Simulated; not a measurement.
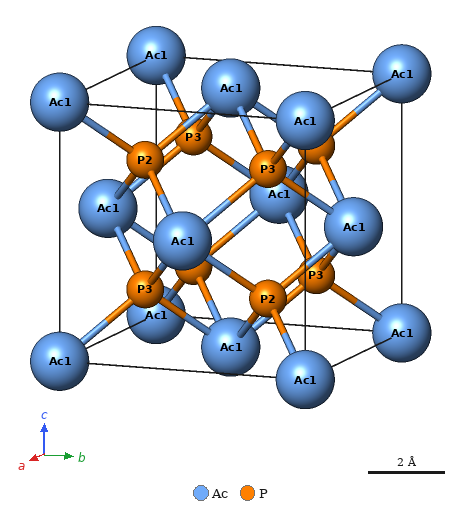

This is a crystal of AcP2 (built on the fluorite type). A ball-and-stick model of the conventional cell (4 times the calculation's cell), seen slightly off an axis. Lengths and directions refer to the drawn axes.

Theory: DFT PBEsol, scalar-relativistic, plane waves, PAW. Settings: plane-wave cutoff 600 eV; k-point mesh 8 × 8 × 8; occupations gaussian; smearing width 0.05 eV; no spin polarisation.

Now this is done to it. The cell is strained by +1.0 % along [1 −1 0], −1.0 % along [1 1 0], none along the third axis (volume 0.0 %), the atoms keeping their fractional coordinates. No relaxation follows.

### Predict the response.

Some distances before and after: Ac–P 3.008 → 2.988 to 3.028 Å. The space group (tolerance 0.01 Å) goes from Fm-3m (No. 225) to Immm (No. 71). The energy rises by 1.4 meV per atom. Pressure: 0.0 GPa before, 0.0 GPa after. The principal stresses (compression positive) are 0.9 GPa along [1 1 0], −0.8 GPa along [1 −1 0], none along the third axis. The largest forces, 0.085 eV/Å, act on P2 and P3; on P2 it points along +c. It is metallic before and after.

Timing: of two timed runs behind this (PBEsol single point; inputs of 3 atoms), the shorter took 2.2 s of wall time and the longer 5.1 s, on 4 threads of Intel Xeon Platinum 8259CL (Skylake/Cascade Lake). The hosts were shared, so the times are rough. The program was a development build.
